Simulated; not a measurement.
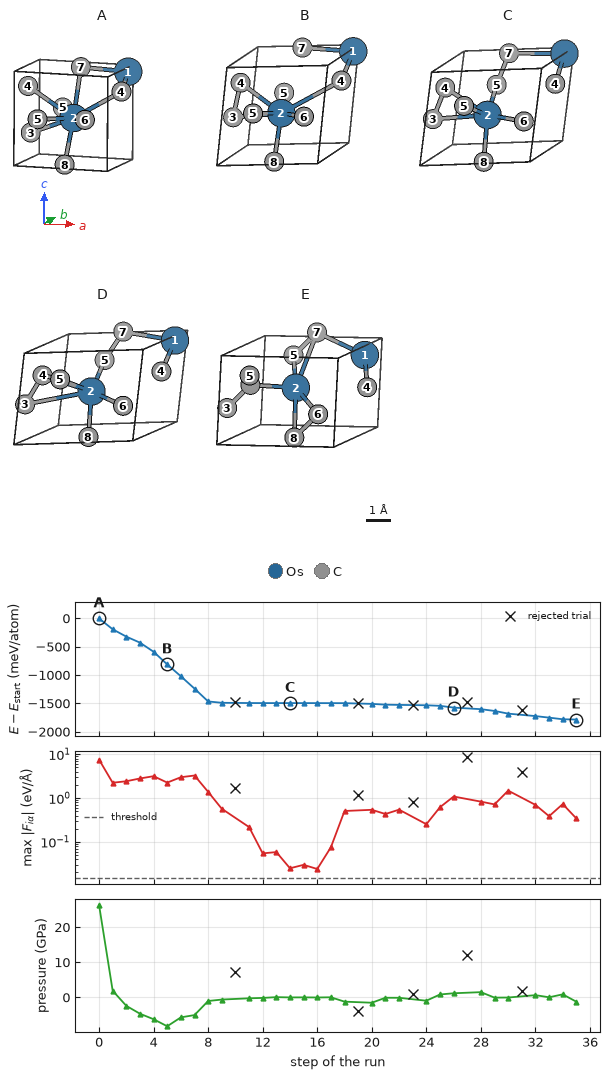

Frames of a relaxation of a crystal of OsC3 (built on the A15_223 type) (coarse preliminary run), marked on the history of the run. Style: ball-and-stick. Shown: the cell of the calculation, slightly off an axis.

Case: A15 type (Pm-3n, No. 223); cell x1, atoms moved at random (sigma 0.1 Å) and cell strained at random (1.5 %), then relaxed without symmetry.

All numbers below come from an electronic-structure code, DFT r2SCAN, scalar-relativistic, plane waves, PAW.

Input
```yaml
crystal:
  lattice:
    - [4.0350781155, 0.0291046989, -0.0520693088]
    - [0.0291046989, 4.0095896917, 0.0481566278]
    - [-0.0520693088, 0.0481566278, 3.970726546]
  atoms:
    - { symbol: Os, position: [-0.0425064305, -0.0339681828, -0.0685872379] }
    - { symbol: Os, position: [0.5033516618, 0.49129083, 0.4735293373] }
    - { symbol: C, position: [0.0411972423, 0.5115698398, 0.2899824552] }
    - { symbol: C, position: [0.0073366856, 0.5182661896, 0.7800816533] }
    - { symbol: C, position: [0.2525162264, -0.0064045228, 0.507802035] }
    - { symbol: C, position: [0.7520105607, 0.0217208523, 0.5276700167] }
    - { symbol: C, position: [0.5056221652, 0.7629688239, -0.0213416827] }
    - { symbol: C, position: [0.4804718885, 0.2345561701, 0.010863423] }
basis:
  ecutwfc: 500
kpoints:
  mp_grid: { grid: [6, 6, 6] }
hamiltonian:
  xc: r2scan
scf:
  occupations: { method: gaussian, width: 0.1 }
output:
  forces: true
  stress: true
  eigenvalues: true
relax:
  adjacent_minimum: "off"
  f_tol: 0.015
  max_steps: 120
  cell: { stress_tol: 0.15 }
```

Run as
```bash
dft run input.yaml --threads 1 --pin off --max-ram 2560MiB --backend cpu --events-out ev --progress --plain --runs-dir out
```

### Describe the path.

The run was cut off at its time limit before the relaxation converged, so the last structure is only a point on the way. The atom that moves furthest relative to the cell is C4 (1.07 Å roughly along [2 −2 −3]). Largest moves by element: C 1.07 Å, Os 0.95 Å. The volume changes by +11.9 %, with a 4.036 → 4.910 Å (+21.7 %), b 4.010 → 4.269 Å (+6.5 %), c 3.971 → 3.727 Å (−6.2 %), α 88.6° → 78.2°, β 91.5° → 88.2°, γ 89.2° → 70.2°. Some distances before and after: Os1–C8 2.400 → 4.308 Å, Os1–C5 2.558 → 4.226 Å, C5–C6 2.020 → 3.311 Å, C4–C5 2.585 → 1.482 Å. New bonds form: C3–C4 (1.96 → 1.41 Å), C3–C6 (2.48 → 1.43 Å), C4–C5 (2.58 → 1.48 Å), C5–C7 (2.28 → 1.41 Å). Bonds break: Os1–C5 (2.56 → 4.23 Å), Os1–C8 (2.40 → 4.31 Å), Os2–C3 (1.98 → 3.02 Å), Os2–C4 (2.35 → 3.23 Å). Bond angles that change, for instance: Os1–C6–Os2 99.4° → 146.6°, Os1–C8–Os2 110.1° → 146.8°, Os1–C6–Os1 131.9° → 99.9°. The space group stays P1 (No. 1). After 30 accepted moves (35 points after the start) the energy has fallen by 1784 meV per atom. The largest force component goes from 7.6 to 0.34 eV/Å. The pressure goes from 26.37 to −1.22 GPa. The line search rejected the trial steps at points 10, 19, 23, 27, 31 of the run. The run took 15 min on 1 thread of Intel(R) Xeon(R) 6975P-C (Granite Rapids), on a shared host, peak memory 0.62 GiB. From step 0 to 5: C3 moves most (0.49 Å), volume +9.1 %, energy −811 meV per atom. From step 5 to 14: C6 moves most (0.54 Å), volume −1.1 %, energy −682 meV per atom. From step 14 to 26: C atoms move most (0.43 Å), volume −2.9 %, energy −79.3 meV per atom. From step 26 to 35: C4 moves most (0.51 Å), volume +6.9 %, energy −211 meV per atom.

```
step  E − E(0), meV/atom  largest force component, eV/Å  pressure, GPa  volume, Å³/atom      note
   0                0.00                         7.5736          26.37            8.027          
   1             -191.23                         2.2420           1.92            8.357          
   2             -321.05                         2.4270          -2.38            8.396          
   3             -427.16                         2.8075          -4.63            8.495          
   4             -588.02                         3.1636          -6.20            8.640          
   5             -811.14                         2.2607          -8.20            8.757          
   6            -1020.92                         2.9998          -5.67            8.726          
   7            -1237.92                         3.2792          -5.02            8.633          
   8            -1464.48                         1.3875          -1.01            8.608          
   9            -1488.19                         0.5707          -0.60            8.706          
  10            -1479.37                         1.6704           7.20            8.583  rejected
  11            -1492.55                         0.2180          -0.24            8.678          
  13            -1493.51                         0.0585           0.09            8.654          
  14            -1493.57                         0.0250           0.01            8.657          
  15            -1493.75                         0.0299           0.03            8.660          
  17            -1494.29                         0.0754           0.05            8.661          
  18            -1494.68                         0.5078          -1.19            8.662          
  19            -1493.35                         1.1615          -3.81            8.671  rejected
  21            -1521.13                         0.4332          -0.08            8.637          
  22            -1525.23                         0.5447          -0.09            8.591          
  23            -1524.73                         0.8051           0.87            8.528  rejected
  24            -1531.97                         0.2534          -0.93            8.577          
  26            -1572.89                         1.0872           1.20            8.407          
  27            -1474.43                         8.8606          12.10            8.383  rejected
  28            -1600.92                         0.8304           1.51            8.416          
  30            -1679.33                         1.4821          -0.02            8.542          
  31            -1618.85                         4.0000           1.95            8.666  rejected
  32            -1722.83                         0.6995           0.66            8.607          
  34            -1778.63                         0.7305           0.89            8.951          
  35            -1783.75                         0.3426          -1.22            8.986
```
